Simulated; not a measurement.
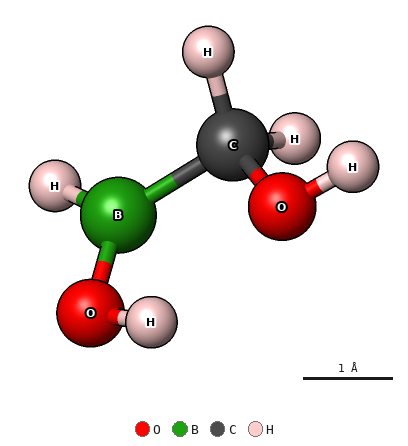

**Figure 1.** The input geometry (ball-and-stick view, seen at a tilt). Bond lengths as drawn: B–C 1.59 Å, B–H 1.22 Å, B–O 1.35 Å, C–H 1.12 Å, C–O 1.43 Å and H–O 0.97 to 0.99 Å.

# Run report: CH₅BO₂, nudged elastic band

- system: CH₅BO₂
- method: RKS PBE/def2-SVP

One setting was made poor on purpose. It belongs to a series of runs on one base structure; here: band between the two ends.

**Input**
```yaml
crystal:
  periodic: [false, false, false]
  atoms:
    - { symbol: O, position_ang: [-1.455448, 1.107288, -0.080457] }
    - { symbol: B, position_ang: [-0.104848, 1.105036, 0.00325] }
    - { symbol: C, position_ang: [0.623755, -0.306029, 0.036011] }
    - { symbol: O, position_ang: [-0.397711, -1.301491, -0.035323] }
    - { symbol: H, position_ang: [-1.74204, 0.162975, -0.106243] }
    - { symbol: H, position_ang: [0.481239, 2.172098, 0.048776] }
    - { symbol: H, position_ang: [1.241906, -0.383841, 0.966738] }
    - { symbol: H, position_ang: [1.351339, -0.368453, -0.813221] }
    - { symbol: H, position_ang: [0.001808, -2.187581, -0.019531] }
basis:
  gaussian: { orbitals: def2-SVP }
hamiltonian:
  xc: pbe
neb:
  order_check: false
  images: 5
  f_tol: 0.5
  max_iterations: 60
  final_atoms:
    - { symbol: O, position_ang: [-1.03546454, 0.55151426, -0.75051172] }
    - { symbol: B, position_ang: [0.2228069, 0.9906895, 0.07995429] }
    - { symbol: C, position_ang: [0.83291673, -0.23880277, 0.53219367] }
    - { symbol: O, position_ang: [0.03740086, -1.41458663, 0.15825893] }
    - { symbol: H, position_ang: [-1.85886557, 0.84305021, -0.31267296] }
    - { symbol: H, position_ang: [0.4048468, 2.18287338, 0.15540162] }
    - { symbol: H, position_ang: [1.7145225, -0.48279281, 1.14127233] }
    - { symbol: H, position_ang: [-0.8719108, -0.48954941, -0.52040014] }
    - { symbol: H, position_ang: [0.55374713, -1.94239372, -0.48349601] }
  initial_path:
    images:
      - { positions_ang: [[-1.455448, 1.107288, -0.080457], [-0.104848, 1.105036, 0.00325], [0.623755, -0.306029, 0.036011], [-0.397711, -1.301491, -0.035323], [-1.74204, 0.162975, -0.106243], [0.481239, 2.172098, 0.048776], [1.241906, -0.383841, 0.966738], [1.351339, -0.368453, -0.813221], [0.001808, -2.187581, -0.019531]] }
      - { positions_ang: [[-1.40650591, 1.11445277, -0.1291499], [-0.07566869, 1.11467976, 0.02014865], [0.67412194, -0.29007463, 0.08079285], [-0.3119858, -1.31187427, -0.04597825], [-1.71808147, 0.18964975, -0.18434122], [0.49357157, 2.16918651, 0.1029256], [1.23779347, -0.37900479, 1.03260869], [0.99523429, -0.42607311, -0.8640764], [0.11152058, -2.18094001, -0.01293003]] }
      - { positions_ang: [[-1.35756381, 1.12161755, -0.1778428], [-0.04648937, 1.12432353, 0.03704731], [0.72448888, -0.27412025, 0.12557469], [-0.22626059, -1.32225753, -0.05663349], [-1.69412294, 0.21632449, -0.26243945], [0.50590415, 2.16627501, 0.15707521], [1.23368094, -0.37416857, 1.09847938], [0.63912958, -0.48369321, -0.9149318], [0.22123316, -2.17429901, -0.00632905]] }
      - { positions_ang: [[-1.30862172, 1.12878232, -0.2265357], [-0.01731006, 1.13396729, 0.05394596], [0.77485583, -0.25816588, 0.17035654], [-0.14053539, -1.3326408, -0.06728874], [-1.67016442, 0.24299924, -0.34053767], [0.51823672, 2.16336352, 0.21122481], [1.22956841, -0.36933236, 1.16435008], [0.28302487, -0.54131332, -0.9657872], [0.33094575, -2.16765802, 0.00027192]] }
      - { positions_ang: [[-1.21756932, 0.93635964, -0.40119437], [0.06272893, 1.08620803, 0.06261541], [0.79420946, -0.25171151, 0.29096892], [-0.08122331, -1.35995608, 0.00789382], [-1.7330648, 0.44301623, -0.33124943], [0.48044008, 2.1698668, 0.19261708], [1.39121977, -0.40715251, 1.15665749], [-0.10195368, -0.52405868, -0.81732485], [0.40521287, -2.09256992, -0.16098406]] }
      - { positions_ang: [[-1.12651693, 0.74393695, -0.57585305], [0.14276792, 1.03844876, 0.07128485], [0.81356309, -0.24525714, 0.41158129], [-0.02191122, -1.38727135, 0.08307637], [-1.79596519, 0.64303322, -0.3219612], [0.44264344, 2.17637009, 0.17400935], [1.55287113, -0.44497266, 1.14896491], [-0.48693224, -0.50680405, -0.6688625], [0.47948, -2.01748182, -0.32224003]] }
      - { positions_ang: [[-1.03546454, 0.55151426, -0.75051172], [0.2228069, 0.9906895, 0.07995429], [0.83291673, -0.23880277, 0.53219367], [0.03740086, -1.41458663, 0.15825893], [-1.85886557, 0.84305021, -0.31267296], [0.4048468, 2.18287338, 0.15540162], [1.7145225, -0.48279281, 1.14127233], [-0.8719108, -0.48954941, -0.52040014], [0.55374713, -1.94239372, -0.48349601]] }
```

Hardware: 1 thread of Arm Neoverse V2, 24 GiB of memory available, shared host.

Launch command:
```bash
dft run input.yaml --threads 1 --pin off --max-ram 2048MiB --backend cpu --events-out ev --progress --plain --runs-dir out
```

**The program's output**
```
Engine: dft, aarch64-unknown-linux-gnu
Functional definition: PBE
  parameter kappa = 0.804
  parameter beta = 0.06672455060314922
  exchange = pbe_x(kappa = kappa, mu = beta*pi^2/3)
  correlation = pbe_c(beta = beta)
888 factors; their error is unknown
mean field evaluation 1: about -5870.2253 eV, gradient 6.4e1 eV
mean field evaluation 2: about -5850.7756 eV, gradient 1.2e2 eV
mean field evaluation 4: about -5878.3190 eV, gradient 6.2e0 eV
mean field evaluation 8: about -5878.3987 eV, gradient 1.8e-1 eV
mean field evaluation 16: about -5878.3680 eV, gradient 2.8e-5 eV
mean field -5878.36798294 eV, -216.0260388721 hartree, gradient 2.8e-5 eV, S^2 0.000000; 0 other end points of the search recorded, 0 dependent functions left out
the calculation of the forces begins
reference -5878.36801332 eV, -216.0260399885 hartree; 16, 16 occupied and 65, 65 virtual orbitals, 888 factors
888 factors; their error is unknown
mean field evaluation 32: about -5875.9559 eV, gradient 2.6e-4 eV
mean field -5875.95587073 eV, -215.9373953834 hartree, gradient 6.0e-5 eV, S^2 0.000000; 0 other end points of the search recorded, 0 dependent functions left out
[... from here on the field's lines of each further geometry are left out, up to the last ...]
NEB iter   1: max|band force component| = 2.852e1 eV/Å  barrier→ = 7.8256 eV  barrier← = 5.4135 eV  Δτ_max = 0.1957 Å  (185 SCF iters)
NEB iter   2: max|band force component| = 2.638e0 eV/Å  barrier→ = 4.1024 eV  barrier← = 1.6902 eV  Δτ_max = 0.1983 Å  (172 SCF iters)
NEB iter   3: max|band force component| = 1.911e0 eV/Å  barrier→ = 3.8221 eV  barrier← = 1.4100 eV  Δτ_max = 0.1089 Å  (160 SCF iters)
NEB iter   4: max|band force component| = 1.215e0 eV/Å  barrier→ = 3.5718 eV  barrier← = 1.1597 eV  Δτ_max = 0.1901 Å  (147 SCF iters)
NEB iter   5: max|band force component| = 9.476e-1 eV/Å  barrier→ = 3.4234 eV  barrier← = 1.0113 eV  Δτ_max = 0.1105 Å  (148 SCF iters)
NEB iter   6: max|band force component| = 6.048e-1 eV/Å  barrier→ = 3.3303 eV  barrier← = 0.9182 eV  Δτ_max = 0.0849 Å  (147 SCF iters)
the calculation of the forces begins
reference -5875.55479914 eV, -215.9226562743 hartree; 16, 16 occupied and 65, 65 virtual orbitals, 888 factors
888 factors; their error is unknown
mean field -5875.10097992 eV, -215.9059787254 hartree, gradient 7.0e-6 eV, S^2 0.000000; 1 other end points of the search recorded, 0 dependent functions left out
the calculation of the forces begins
reference -5875.10101039 eV, -215.9059798454 hartree; 16, 16 occupied and 65, 65 virtual orbitals, 888 factors
NEB iter   7: max|band force component| = 4.664e-1 eV/Å  barrier→ = 3.2670 eV  barrier← = 0.8549 eV  CI = image 4  Δτ_max = 0.0000 Å  (286 SCF iters)
```

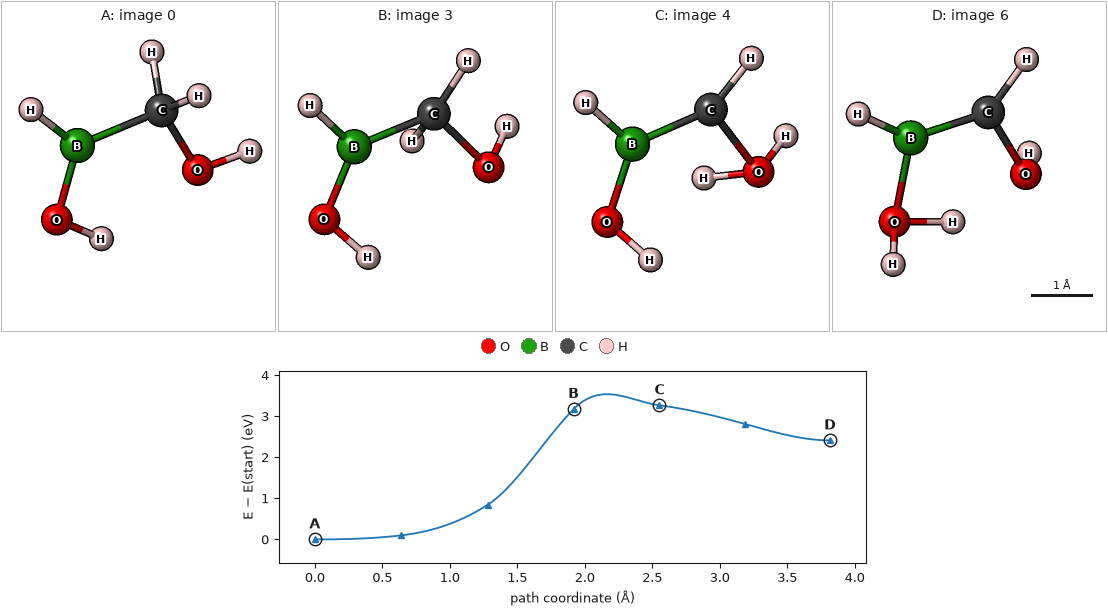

**Figure 2.** Images of the last band (counted from 0; ball-and-stick, seen at a tilt) above the energy along the path; the line is a cubic interpolation that uses the forces. The highest image is number 4, 3.267 eV above the start and 0.855 eV above the end (the climbing image); the end lies 2.412 eV above the start. The path is 3.82 Å long. The band converged in 7 iterations.

```
Total energy: -5875.10101039 eV, -215.9059798454 hartree
Atom 0 at    -1.216508     1.085656    -0.668426 Å, force     0.431452    -0.053033    -0.002203 eV/Å
Atom 1 at     0.015300     1.129798     0.067774 Å, force     0.009779     0.059777     0.077936 eV/Å
Atom 2 at     0.691476    -0.063829     0.566307 Å, force    -0.069628    -0.070372    -0.059191 eV/Å
Atom 3 at    -0.133026    -1.427025    -0.023055 Å, force     0.491626     0.165591    -0.037027 eV/Å
Atom 4 at    -1.829610     0.492819    -0.207868 Å, force    -0.226563    -0.107391     0.044861 eV/Å
Atom 5 at     0.566300     2.205165     0.255155 Å, force    -0.041899     0.058235    -0.028931 eV/Å
Atom 6 at     1.549705    -0.465369     1.109683 Å, force     0.007512    -0.021653     0.129125 eV/Å
Atom 7 at    -0.218832    -0.884957    -0.852190 Å, force    -0.475565    -0.107688    -0.182616 eV/Å
Atom 8 at     0.575197    -2.072258    -0.247380 Å, force    -0.126715     0.076534     0.058045 eV/Å
Dipole moment:     0.063507    -1.109814    -0.175550 e Å
this run last wrote the band of iteration 7 to [file]
```

**The last band as extended XYZ (Å, eV, eV/Å)**
```
9
Properties=species:S:1:pos:R:3:forces:R:3 image=0 energy=-5878.36798
O    -1.4554    1.1073   -0.0805    0.0018  -0.0115   0.0007
B    -0.1048    1.1050    0.0032   -0.0055   0.0054  -0.0009
C     0.6238   -0.3060    0.0360    0.0116   0.0065   0.0010
O    -0.3977   -1.3015   -0.0353   -0.0118   0.0007  -0.0010
H    -1.7420    0.1630   -0.1062    0.0054   0.0051   0.0000
H     0.4812    2.1721    0.0488   -0.0013   0.0060   0.0000
H     1.2419   -0.3838    0.9667   -0.0006  -0.0044  -0.0007
H     1.3513   -0.3685   -0.8132   -0.0014  -0.0044   0.0009
H     0.0018   -2.1876   -0.0195    0.0018  -0.0035   0.0002
9
Properties=species:S:1:pos:R:3:forces:R:3 image=1 energy=-5878.26786
O    -1.4344    1.1781   -0.2616   -0.0539  -0.1029   0.1320
B    -0.1245    1.0822    0.0756   -0.0163   0.0011  -0.0080
C     0.5858   -0.3278    0.1383    0.0139  -0.0071  -0.1171
O    -0.3332   -1.4118    0.2641   -0.0428   0.1122  -0.0617
H    -1.8128    0.2737   -0.3247    0.0249  -0.0258   0.0140
H     0.5078    2.1184    0.1955   -0.0354   0.0173  -0.0072
H     1.4290   -0.3758    0.8696   -0.0265   0.0244  -0.0069
H     1.0541   -0.3366   -0.8812    0.3159   0.0127  -0.0337
H     0.1282   -2.2004   -0.0756   -0.1798  -0.0319   0.0887
9
Properties=species:S:1:pos:R:3:forces:R:3 image=2 energy=-5877.52345
O    -1.3495    1.2249   -0.4596   -0.3347   0.2191   0.4577
B    -0.1205    1.0809    0.1049   -0.2029  -0.1039   0.1634
C     0.5314   -0.3388    0.2784   -0.3032  -0.3822  -0.4830
O    -0.2285   -1.5644    0.3149   -0.1716  -0.0727   0.7334
H    -1.8628    0.4016   -0.3529   -0.0238  -0.1781  -0.2563
H     0.5513    2.1016    0.2350   -0.0234  -0.2336  -0.0878
H     1.4775   -0.3933    0.8790   -0.1070   0.1080  -0.5138
H     0.6118   -0.3548   -0.8393    1.7336   0.8546  -0.2879
H     0.3892   -2.1577   -0.1604   -0.5670  -0.2111   0.2743
9
Properties=species:S:1:pos:R:3:forces:R:3 image=3 energy=-5875.19085
O    -1.2697    1.1650   -0.5991   -0.3630   0.5835   0.4700
B    -0.0594    1.1084    0.0751   -0.3539  -0.1789   0.0625
C     0.5978   -0.2266    0.3867   -0.2279  -0.4273  -0.8946
O    -0.1863   -1.5491    0.1325   -0.5914  -0.8394   0.8919
H    -1.8474    0.4415   -0.3030   -0.0956  -0.2555  -0.2783
H     0.5417    2.1663    0.2710    0.0552  -0.3185  -0.2270
H     1.4960   -0.4219    1.0270   -0.2469   0.1473  -0.7275
H     0.1819   -0.5868   -0.7669    2.2121   1.4929   0.4947
H     0.5456   -2.0969   -0.2233   -0.3885  -0.2041   0.2081
9
Properties=species:S:1:pos:R:3:forces:R:3 image=4 energy=-5875.10098
O    -1.2165    1.0857   -0.6684    0.4315  -0.0530  -0.0022
B     0.0153    1.1298    0.0678    0.0098   0.0598   0.0779
C     0.6915   -0.0638    0.5663   -0.0696  -0.0704  -0.0592
O    -0.1330   -1.4270   -0.0231    0.4916   0.1656  -0.0370
H    -1.8296    0.4928   -0.2079   -0.2266  -0.1074   0.0449
H     0.5663    2.2052    0.2552   -0.0419   0.0582  -0.0289
H     1.5497   -0.4654    1.1097    0.0075  -0.0217   0.1291
H    -0.2188   -0.8850   -0.8522   -0.4756  -0.1077  -0.1826
H     0.5752   -2.0723   -0.2474   -0.1267   0.0765   0.0580
9
Properties=species:S:1:pos:R:3:forces:R:3 image=5 energy=-5875.55477
O    -1.0672    0.7286   -0.7698    0.5311  -0.5612  -0.2488
B     0.1239    1.0784    0.0834    0.1946  -0.1323   0.0103
C     0.7320   -0.1440    0.5709    0.0514  -0.1270  -0.0367
O    -0.0816   -1.3393    0.0301    0.0795   0.5680  -0.2073
H    -1.8239    0.6081   -0.1696   -0.2028   0.1438   0.0010
H     0.5276    2.2163    0.2043   -0.2439   0.0727  -0.0078
H     1.6091   -0.5002    1.1133    0.0656  -0.0773   0.1789
H    -0.5570   -0.6374   -0.7383   -0.4206  -0.0081   0.6219
H     0.5371   -2.0107   -0.3242   -0.0549   0.1214  -0.3115
9
Properties=species:S:1:pos:R:3:forces:R:3 image=6 energy=-5875.95587
O    -1.0355    0.5515   -0.7505   -0.0035  -0.0053  -0.0007
B     0.2228    0.9907    0.0800   -0.0033   0.0178  -0.0193
C     0.8329   -0.2388    0.5322    0.0089   0.0026   0.0048
O     0.0374   -1.4146    0.1583   -0.0011  -0.0119   0.0031
H    -1.8589    0.8430   -0.3127    0.0017  -0.0005  -0.0019
H     0.4048    2.1829    0.1554    0.0004  -0.0055   0.0128
H     1.7145   -0.4828    1.1413   -0.0049  -0.0010  -0.0031
H    -0.8719   -0.4895   -0.5204    0.0013   0.0092   0.0044
H     0.5537   -1.9424   -0.4835    0.0005  -0.0054  -0.0001
```

**Results in brief**

| quantity | value |
| --- | --- |
| outcome | converged |
| highest image above the start | 3.267 eV |
| highest image above the end | 0.855 eV |
| wall time | 66 s |
| peak memory | 0.14 GiB |

A deliberately poor setting: loose force. Whether the highest image is a saddle point, and of what order, was not checked.
